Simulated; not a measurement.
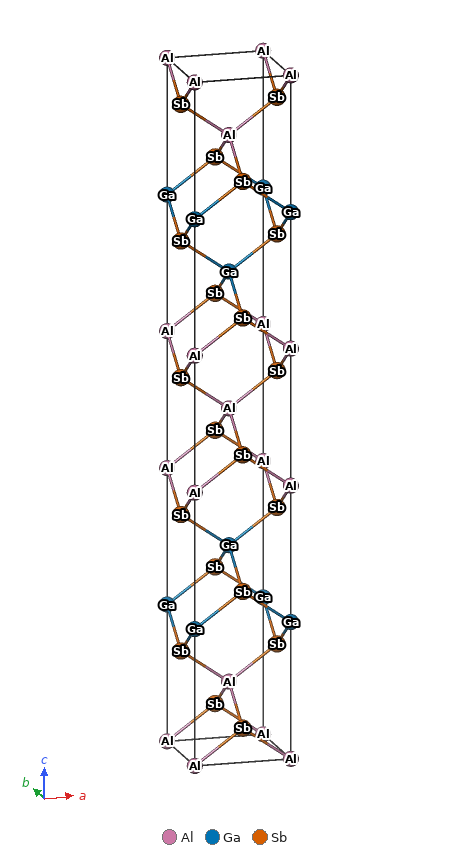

The image is a ball-and-stick drawing of a crystal, viewed slightly off an axis. One conventional unit cell is framed, with atoms on its boundary repeated.

Al$_{3}$Ga$_{2}$Sb$_{5}$, space group I-4m2 (No. 119), a = 4.399 Å, b = 4.399 Å, c = 31.097 Å, α = 90.00°, β = 90.00°, γ = 90.00°. The structure comes from a structure type filled with these elements by a generator (whether the compound takes this form wasn't checked). Earlier steps of the study, as a rule a relaxation of our own, may have changed the cell and positions, so they can lie some per cent off the listed ones. A calculation with the program used it as input.

This one geometry was computed with an electronic-structure code (DFT, plane waves, PAW) at three levels of theory: PBE, r2SCAN and LDA.

**Which level gives the highest pressure at this volume, and what does that say about its equilibrium volume?**

Highest: PBE (0.0 GPa), which points to the largest equilibrium volume. Lowest, with the smallest volume: LDA (-3.2 GPa). Levels within 0.5 GPa of each other can't be told apart.

**How does the band gap change with the level of theory?**

LDA: a gap of 0.38 eV, direct; PBE: a gap of 0.56 eV, direct; r2SCAN: a gap of 0.99 eV, direct.

**Collect the results in a table.**

| level | cutoff (eV) | k-mesh of the run's cell | gap (eV) | pressure (GPa) |
| --- | --- | --- | --- | --- |
| PBE | 420 | 12×12×12 | 0.56 | 0.0 |
| r2SCAN | 500 | 12×12×12 | 0.99 | -1.5 |
| LDA | 420 | 12×12×12 | 0.38 | -3.2 |

Gaps are taken on the k-mesh, the band path or extra points of each run.

Wall times with 10 atoms in the input: LDA single point, 11 min; PBE single point, 12 min; r2SCAN single point, 19 min. They ran on 4 threads of Arm Neoverse V1. Launch command: `dft run input.yaml --threads 4 --pin off --max-ram 8192MiB --backend cpu --events-out ev --progress --plain --runs-dir out`. This isn't a like-for-like benchmark. The hosts were shared with other jobs. The program was a development build.
